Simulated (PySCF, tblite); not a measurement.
# C₇H₉BGe: geometry, infrared bands and NMR shifts

Wanted: the infrared bands and NMR shifts of C₇H₉BGe (`[BH2][Ge@H]1[CH2]C(=C)/[C]1=C/C#C`), by calculation.

Programs: tblite 0.8.0 and PySCF 2.14.0, with density-fitted response routines of our own. Each step states its level of theory. These are calculated values for one molecule in the gas phase, unless marked as measured. Atoms count from 0, in the outputs and in this text.

## 1. Starting geometry

18 atoms, charge 0, multiplicity 1; geometry from: force field or distance geometry start.

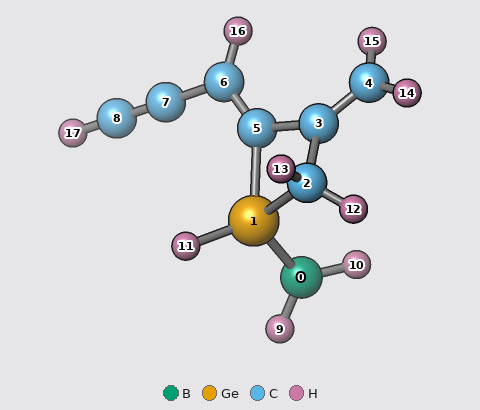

As it starts; boron teal, germanium amber, carbon blue, hydrogen pink, atoms numbered.

## 2. Geometry optimisation with GFN2-xTB

What the job is given:

```
{"job": {"kind": "relax", "xc": "GFN2-xTB", "basis": "xTB"}, "charge": 0, "multiplicity": 1}
B      1.905300    -1.135500    -1.601000
Ge     1.067200    -0.832400     0.180500
C      1.377600     0.921100     0.953800
C      0.100300     1.415400     0.283800
C     -0.203900     2.659300    -0.077000
C     -0.601400     0.103800     0.229700
C     -1.890800    -0.149400     0.217600
C     -2.263400    -1.536800     0.164400
C     -2.598300    -2.700500     0.111000
H      2.512600    -2.126100    -1.797600
H      2.008800    -0.217200    -2.347900
H      1.167900    -2.007300     1.203300
H      2.251100     1.438600     0.518800
H      1.297300     0.984800     2.046700
H      0.553600     3.414300     0.112800
H     -1.152700     2.900000    -0.540300
H     -2.651800     0.616000     0.258700
H     -2.888200    -3.742000     0.071100
```

Command:

```console
OMP_NUM_THREADS=1 python probes_run.py task.json out
```

The driver reads the jobs from task.json and runs them one after another.

Log:

```text
step      E/eV     max force
  0    -613.29348    2.174
  1    -613.48903    1.135
  2    -613.56865    0.711
  3    -613.59527    1.270
  4    -613.61514    1.239
  5    -613.64204    0.324
  6    -613.65123    0.265
  7    -613.65912    0.257
  8    -613.66553    0.232
  9    -613.67016    0.127
 10    -613.67264    0.152
 11    -613.67508    0.170
 12    -613.67827    0.163
 13    -613.68137    0.133
 14    -613.68364    0.124
 15    -613.68529    0.125
 16    -613.68691    0.114
 17    -613.68861    0.131
 18    -613.68999    0.094
 19    -613.69094    0.065
 20    -613.69184    0.075
 21    -613.69311    0.126
 22    -613.69482    0.159
 23    -613.69660    0.136
 24    -613.69797    0.087
 25    -613.69897    0.082
 26    -613.69992    0.086
 27    -613.70104    0.113
 28    -613.70237    0.100
 29    -613.70384    0.096
 30    -613.70536    0.091
 31    -613.70699    0.117
 32    -613.70882    0.142
 33    -613.71058    0.113
 34    -613.71191    0.069
 35    -613.71281    0.071
 36    -613.71364    0.075
 37    -613.71473    0.099
 38    -613.71610    0.117
 39    -613.71748    0.102
 40    -613.71859    0.077
 41    -613.71951    0.087
 42    -613.72049    0.083
 43    -613.72165    0.098
 44    -613.72274    0.090
 45    -613.72359    0.066
 46    -613.72433    0.085
 47    -613.72507    0.080
 48    -613.72573    0.073
 49    -613.72621    0.051
 50    -613.72649    0.032
 51    -613.72670    0.037
 52    -613.72696    0.043
 53    -613.72734    0.055
 54    -613.72781    0.049
 55    -613.72828    0.053
 56    -613.72864    0.071
 57    -613.72893    0.043
 58    -613.72928    0.047
 59    -613.72981    0.079
 60    -613.73052    0.093
 61    -613.73121    0.069
 62    -613.73167    0.044
 63    -613.73199    0.044
 64    -613.73241    0.062
 65    -613.73312    0.096
 66    -613.73416    0.103
 67    -613.73528    0.074
 68    -613.73618    0.064
 69    -613.73693    0.066
 70    -613.73777    0.066
 71    -613.73880    0.067
 72    -613.73975    0.063
 73    -613.74037    0.078
 74    -613.74071    0.051
 75    -613.74118    0.053
 76    -613.74167    0.049
 77    -613.74225    0.048
 78    -613.74263    0.050
 79    -613.74299    0.054
 80    -613.74331    0.049
 81    -613.74371    0.044
 82    -613.74412    0.077
 83    -613.74439    0.050
 84    -613.74484    0.041
 85    -613.74524    0.048
 86    -613.74548    0.036
 87    -613.74579    0.043
 88    -613.74620    0.044
 89    -613.74646    0.044
 90    -613.74671    0.039
 91    -613.74703    0.046
 92    -613.74748    0.050
 93    -613.74802    0.054
 94    -613.74858    0.054
 95    -613.74903    0.056
 96    -613.74934    0.036
 97    -613.74962    0.037
 98    -613.74990    0.045
 99    -613.75017    0.046
100    -613.75037    0.030
101    -613.75051    0.025
102    -613.75061    0.024
103    -613.75072    0.030
104    -613.75084    0.032
105    -613.75103    0.031
106    -613.75122    0.031
107    -613.75145    0.041
108    -613.75164    0.026
109    -613.75176    0.021
110    -613.75183    0.023
111    -613.75189    0.025
112    -613.75198    0.017
113    -613.75204    0.018
114    -613.75209    0.017
115    -613.75213    0.015
116    -613.75217    0.020
117    -613.75222    0.022
118    -613.75228    0.020
119    -613.75233    0.018
120    -613.75240    0.024
121    -613.75248    0.029
122    -613.75257    0.029
123    -613.75270    0.029
124    -613.75286    0.032
125    -613.75302    0.037
126    -613.75317    0.035
127    -613.75328    0.026
128    -613.75336    0.023
129    -613.75343    0.022
130    -613.75350    0.020
131    -613.75357    0.017
132    -613.75360    0.014
133    -613.75364    0.015
134    -613.75366    0.014
135    -613.75369    0.014
136    -613.75372    0.010
```

Along the way: (not every step is listed)

```
step  energy from step 0 (eV)  largest force (eV/Å)
   0                   0.0000                2.1742
   1                  -0.1955                1.1349
   2                  -0.2752                0.7114
   3                  -0.3018                1.2697
   4                  -0.3217                1.2390
   5                  -0.3486                0.3242
   6                  -0.3578                0.2647
   7                  -0.3656                0.2565
   8                  -0.3720                0.2316
  20                  -0.3984                0.0752
  32                  -0.4153                0.1422
  44                  -0.4293                0.0896
  56                  -0.4352                0.0714
  68                  -0.4427                0.0639
  80                  -0.4498                0.0487
  92                  -0.4540                0.0499
 104                  -0.4574                0.0318
 116                  -0.4587                0.0197
 128                  -0.4599                0.0229
 131                  -0.4601                0.0169
 132                  -0.4601                0.0136
 133                  -0.4602                0.0153
 134                  -0.4602                0.0145
 135                  -0.4602                0.0145
 136                  -0.4602                0.0102
```

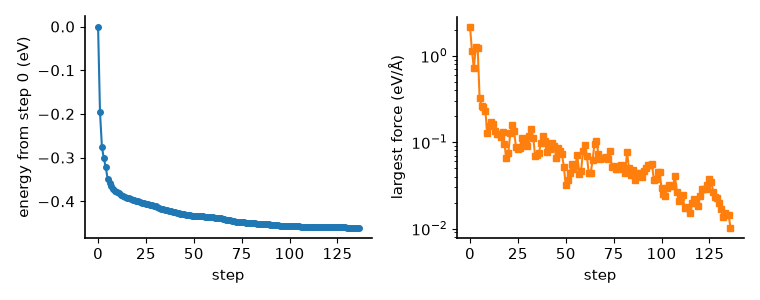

Energy and force, step by step.

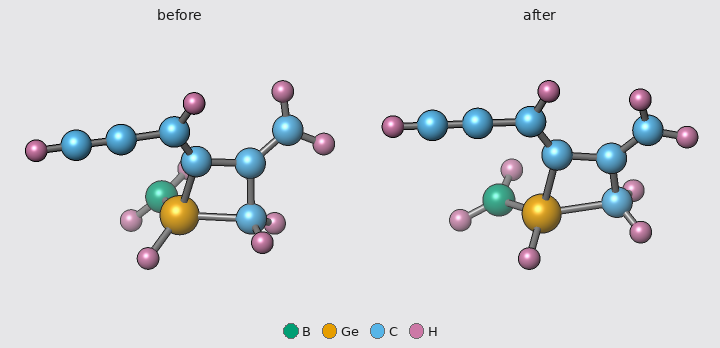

Before and after, at one scale.

Distances of close pairs at the start and the end, largest changes first:

```
   bond  before (Å)  after (Å)  change (Å)
 Ge1–C2       1.941      2.020      +0.079
 Ge1–C5       1.914      1.987      +0.073
Ge1–H11       1.561      1.519      -0.042
  C6–C7       1.438      1.404      -0.034
 C8–H17       1.082      1.049      -0.033
  C3–C5       1.488      1.458      -0.031
  C5–C6       1.314      1.339      +0.025
 B0–H10       1.188      1.166      -0.022
```

The final coordinates are the input of the step that follows.

## 3. Infrared spectrum with GFN2-xTB

What the job is given:

```
{"job": {"kind": "ir", "xc": "GFN2-xTB", "basis": "xTB"}, "charge": 0, "multiplicity": 1}
B      1.821516    -1.721800    -1.361253
Ge     1.257523    -0.759461     0.296935
C      1.586304     1.215861     0.563886
C      0.104015     1.500570     0.465405
C     -0.497205     2.679138     0.580616
C     -0.486716     0.188892     0.228274
C     -1.764571    -0.145176     0.008106
C     -2.161055    -1.471385    -0.224876
C     -2.484774    -2.611757    -0.428773
H      2.022001    -2.868478    -1.364461
H      1.911998    -1.132600    -2.363050
H      1.363828    -1.473808     1.633203
H      2.151571     1.710008    -0.226803
H      2.008384     1.530951     1.517483
H      0.063703     3.580356     0.766670
H     -1.566029     2.787062     0.501705
H     -2.554563     0.599535    -0.001551
H     -2.784688    -3.601590    -0.603174
```

Log:

```text
mode    cm-1     km/mol
  1      22.9      0.24
  2      58.5      0.40
  3      79.3      0.01
  4     100.5      0.20
  5     113.5      0.18
  6     143.7      0.70
  7     225.7      1.89
  8     249.9      6.13
  9     292.7      1.65
 10     367.4      4.08
 11     372.1      5.79
 12     456.8      4.95
 13     491.1     14.58
 14     536.6      5.46
 15     540.8      0.74
 16     557.6     28.24
 17     588.9     43.62
 18     623.4     48.07
 19     634.9     13.53
 20     671.7      7.51
 21     680.7     11.34
 22     705.7     15.14
 23     710.7     57.45
 24     757.9     91.54
 25     810.3     10.26
 26     872.6     21.67
 27     899.9      0.78
 28     974.9     10.19
 29    1044.8      4.24
 30    1058.4      4.46
 31    1131.9      5.15
 32    1148.0     58.81
 33    1214.5     23.33
 34    1246.0      2.08
 35    1403.3      0.06
 36    1428.6      4.54
 37    1616.6      0.58
 38    1682.3      3.20
 39    1879.9    534.91
 40    2236.7      1.28
 41    2669.3     82.82
 42    2716.9     94.32
 43    2960.4     38.87
 44    2979.6     29.07
 45    2996.3     44.30
 46    3094.1     27.17
 47    3118.1     33.74
 48    3395.1      4.37
```

Which atoms move in the most intense modes:

```
cm⁻¹  km/mol                                  atoms
 623    48.1                               H17 69 %
 711    57.5   H11 26 %, H10 20 %, H9 19 %, B0 14 %
 758    91.5  H11 27 %, C2 18 %, H13 17 %, H12 15 %
1148    58.8             H10 45 %, H9 43 %, B0 11 %
1880   534.9                               H11 99 %
2669    82.8                      H10 64 %, H9 32 %
2717    94.3             H9 60 %, H10 29 %, B0 11 %
2996    44.3                               H16 93 %
```

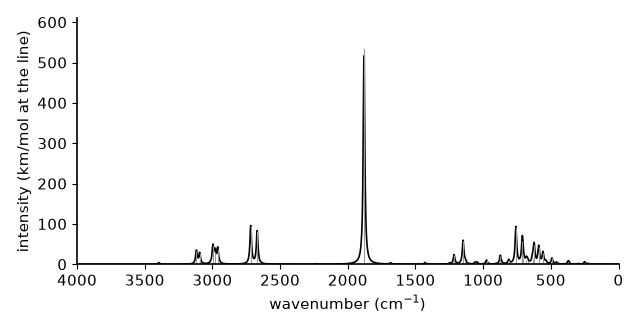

The infrared spectrum from these modes, unscaled. Lines are broadened to a width of 14 cm⁻¹ (Lorentzian).

## 4. NMR shieldings: PBE0/pcSseg-1

The job, as its differences from that of step 3:

```diff
@@ -1,2 +1,2 @@
-{"job": {"kind": "ir", "xc": "GFN2-xTB", "basis": "xTB"}, "charge": 0, "multiplicity": 1}
+{"job": {"kind": "nmr", "xc": "PBE0", "basis": "pcSseg-1"}, "charge": 0, "multiplicity": 1}
 B      1.821516    -1.721800    -1.361253
```

Method: GIAO PBE0/pcSseg-1 NMR shielding, non-relativistic, gas phase.

Log:

```text
coarse grid: 71104 points
cycle   1  E = -2372.8567751641  dE =  5.661e-01  |g| = 9.386e-01  |ddm| = 4.483e+00
cycle   2  E = -2372.8230842418  dE =  3.369e-02  |g| = 9.735e-01  |ddm| = 1.391e+00
cycle   3  E = -2372.9415098401  dE = -1.184e-01  |g| = 1.649e-01  |ddm| = 8.645e-01
cycle   4  E = -2372.9459423629  dE = -4.433e-03  |g| = 1.012e-01  |ddm| = 2.432e-01
cycle   5  E = -2372.9486179119  dE = -2.676e-03  |g| = 2.045e-02  |ddm| = 1.071e-01
cycle   6  E = -2372.9487211857  dE = -1.033e-04  |g| = 6.707e-03  |ddm| = 2.728e-02
cycle   7  E = -2372.9487306369  dE = -9.451e-06  |g| = 3.097e-03  |ddm| = 8.506e-03
final grid: 151056 points
cycle   8  E = -2372.9487468688  dE =  7.724e-06  |g| = 6.369e-03  |ddm| = 8.366e-03
cycle   9  E = -2372.9487085166  dE =  3.835e-05  |g| = 1.386e-02  |ddm| = 1.569e-02
cycle  10  E = -2372.9487569647  dE = -4.845e-05  |g| = 7.622e-04  |ddm| = 1.064e-02
cycle  11  E = -2372.9487571073  dE = -1.426e-07  |g| = 1.665e-04  |ddm| = 8.379e-04
cycle  12  E = -2372.9487571151  dE = -7.792e-09  |g| = 2.586e-05  |ddm| = 1.792e-04
cycle  13  E = -2372.9487571153  dE = -1.633e-10  |g| = 4.824e-06  |ddm| = 2.912e-05
converged SCF energy = -2372.9487571153

GIAO shielding tensors (ppm)
atom      isotropic    diamagn.    paramagn.     s11        s22        s33       span
  0 B      -15.722     193.748    -209.470   -137.787    -55.235    145.857    283.643
  1 Ge    1511.527    2755.294   -1243.767   1444.866   1534.518   1555.198    110.333
  2 C      165.126     252.296     -87.170    153.231    159.609    182.537     29.306
  3 C       28.021     260.951    -232.930    -80.936     39.464    125.535    206.471
  4 C       73.368     253.180    -179.812    -30.041     86.753    163.393    193.434
  5 C       13.402     260.054    -246.652    -90.338      9.092    121.453    211.791
  6 C       69.043     259.258    -190.215    -33.664     82.208    158.585    192.249
  7 C       96.449     254.529    -158.080     -5.040     -0.273    294.658    299.698
  8 C       96.854     259.557    -162.704     39.905     50.932    199.724    159.820
  9 H       20.883      29.237      -8.354      7.845     26.752     28.053     20.208
 10 H       20.921      29.381      -8.460      7.186     27.297     28.279     21.093
 11 H       26.432      28.930      -2.498     20.797     21.708     36.791     15.994
 12 H       29.218      30.762      -1.544     25.599     27.079     34.976      9.377
 13 H       29.401      30.466      -1.065     25.400     27.509     35.294      9.895
 14 H       26.480      29.286      -2.806     23.575     25.194     30.672      7.098
 15 H       25.847      31.803      -5.956     23.425     24.312     29.805      6.380
 16 H       25.170      30.980      -5.810     21.911     25.422     28.178      6.267
 17 H       29.029      34.619      -5.590     24.921     25.674     36.492     11.572
```

Wall time 1.9 min (1 thread of Arm Neoverse N1, shared host); peak memory 1.1 GiB.

Shifts follow as δ = σ(reference) − σ, with reference shieldings (ppm) from runs at the same level and on the same kind of geometry: 1H TMS 31.72, 13C TMS 186.9, 11B BF3·OEt2 100.1, 73Ge GeMe4 1331. The references are single molecules in the gas phase. Atoms listed in one row are averaged.

```
  atoms                                                     environment  σ (ppm)  δ (ppm)
     C5                                 fully substituted alkene carbon     13.4    173.5
     C3                                 fully substituted alkene carbon     28.0    158.9
     C6                                                       alkene CH     69.0    117.9
     C4                                            terminal =CH2 carbon     73.4    113.6
     C7                                                   alkyne carbon     96.4     90.5
     C8                                          terminal alkyne carbon     96.9     90.1
     C2                                    allylic sp3 CH2 bonded to Ge    165.1     21.8
H9, H10                                hydrogen on a boron bonded to Ge    20.90    10.82
    H16                                        hydrogen on an alkene CH    25.17     6.55
    H15                              hydrogen on a terminal =CH2 carbon    25.85     5.87
    H11  hydrogen on a germanium bonded to 2 C, B, in a 4-membered ring    26.43     5.28
    H14                              hydrogen on a terminal =CH2 carbon    26.48     5.24
    H17                            hydrogen on a terminal alkyne carbon    29.03     2.69
    H12                     hydrogen on an allylic sp3 CH2 bonded to Ge    29.22     2.50
    H13                     hydrogen on an allylic sp3 CH2 bonded to Ge    29.40     2.32
     B0                                         boron bonded to Ge, 2 H    -15.7    115.8
    Ge1             germanium bonded to 2 C, B, H, in a 4-membered ring     1512     -181
```

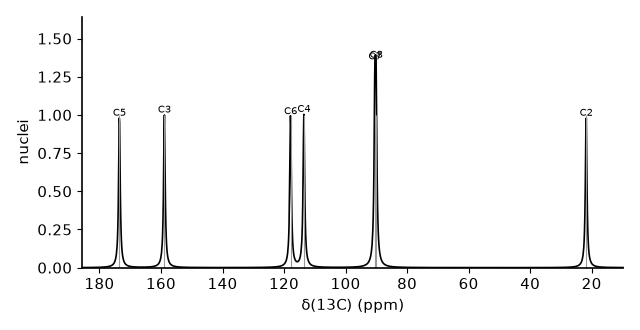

13C lines at the computed shifts, without couplings. Lines are broadened to a width of 0.61 ppm (Lorentzian).

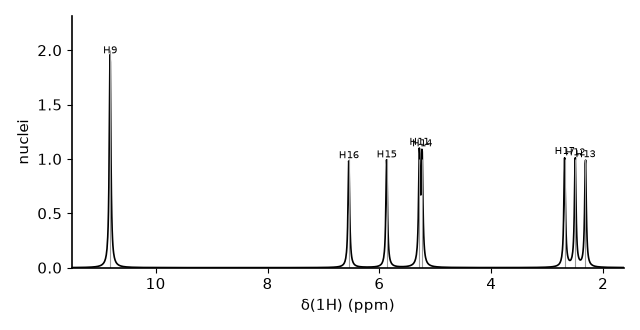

1H lines at the computed shifts, without couplings. Lines are broadened to a width of 0.03 ppm (Lorentzian).

Charges from the same density, by scheme (e):

```
atoms  Mulliken    IAO  Hirshfeld  ESP fit
   B0      0.01  -0.18       0.10     0.32
  Ge1      0.48   0.60       0.29     0.21
   C2     -0.39  -0.50      -0.15    -0.41
   C3     -0.23   0.02      -0.01     0.29
   C4     -0.03  -0.32      -0.10    -0.60
   C5     -0.37  -0.18      -0.07    -0.11
   C6     -0.15  -0.16      -0.04    -0.25
   C7      0.27  -0.02      -0.05     0.13
   C8     -0.37  -0.24      -0.11    -0.48
```

Mulliken charges:

B0 0.01; Ge1 0.48; C2 -0.39; C3 -0.23; C4 -0.03; C5 -0.37; C6 -0.15; C7 0.27; C8 -0.37; H9 0.04; H10 0.03; H11 0.02; H12 0.15; H13 0.15; H14 0.11; H15 0.11; H16 0.12; H17 0.05

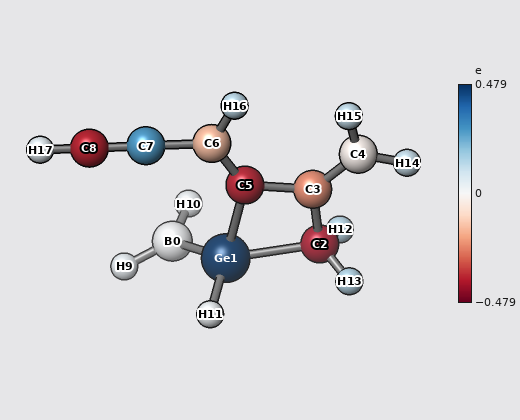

Mulliken charges, as colours on the atoms.

Mayer bond orders: B0–Ge1 1.01, Ge1–C2 0.93, C2–C3 0.97, C3–C4 1.97, C3–C5 0.99, C5–C6 1.75, C6–C7 1.18, C7–C8 2.36, C5–Ge1 0.80.

Ring of atoms Ge1, C2, C3, C5: NICS(0) 4.7, NICS(1) -0.8, NICS(1)zz 4.1 ppm (means of both faces).

The fields below are evaluated on a grid from the run's orbitals.

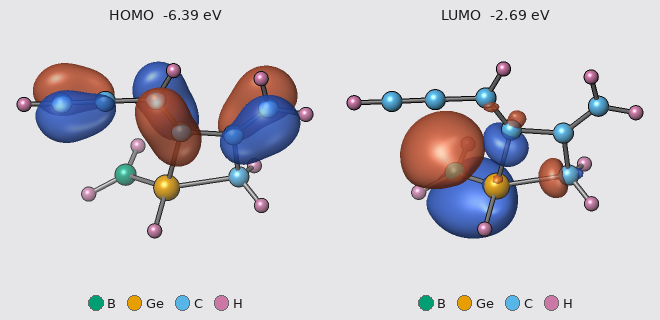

PBE0/pcSseg-1 orbitals near the gap, drawn at the value that encloses 70 % of each; the two colours are the two signs.

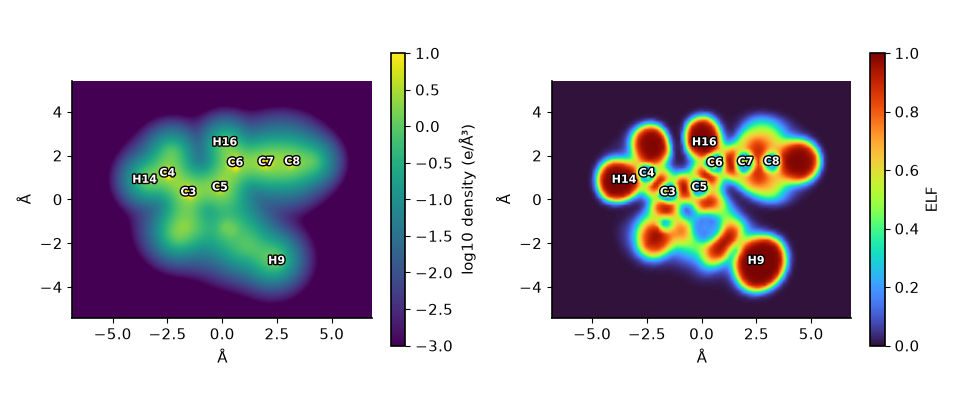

Density (left) and ELF (right) in a plane through or near 9 of the atoms.

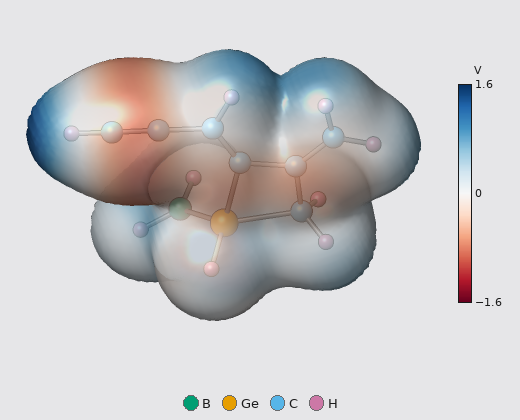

Electrostatic potential on the surface of density 0.002 e/bohr³; red is low, blue high. It runs from -0.81 V near C7 to 1.60 V near B0.

## 5. What came out

| quantity | value |
| --- | --- |
| strongest single infrared mode (GFN2-xTB) | 1880 cm⁻¹, 535 km/mol |
| zero-point energy (GFN2-xTB) | 78.0 kcal/mol |
| 13C shifts against TMS (PBE0/pcSseg-1) | 173.5, 158.9, 117.9, 113.6, 90.5, 90.1, 21.8 ppm |
| 1H shifts against TMS (PBE0/pcSseg-1, means over atoms taken as alike) | 10.82, 6.55, 5.87, 5.28, 5.24, 2.69, 2.50, 2.32 ppm |
| 11B shifts against BF3·OEt2 (PBE0/pcSseg-1) | 115.8 ppm |
| 73Ge shifts against GeMe4 (PBE0/pcSseg-1) | -181 ppm |
| surface potential, least and greatest | -0.81 V and 1.60 V |

**Reading.** Relaxing lowered the energy by 0.460 eV in 136 steps; the close pair that moved most is Ge1–C2, from 1.941 to 2.020 Å. All 48 modes are real, so the xTB geometry is a minimum. The strongest single mode, at 1880 cm⁻¹, moves mainly H11. Unscaled tight-binding wavenumbers are off by several per cent, some by more. Its intensities can rank the bands wrongly. At PBE0/pcSseg-1: Shielding is most anisotropic at C7 (span 300 ppm, paramagnetic term -158 ppm). At PBE0/pcSseg-1, counted by nearest atom on the grid, the HOMO lies on C4, C6, C8 about 19 % each; C5 14 %, the LUMO on B0 53 %; H9, H10 about 12 % each. Spin-orbit coupling is left out, which matters for shieldings and couplings at and beside the heavy atoms.
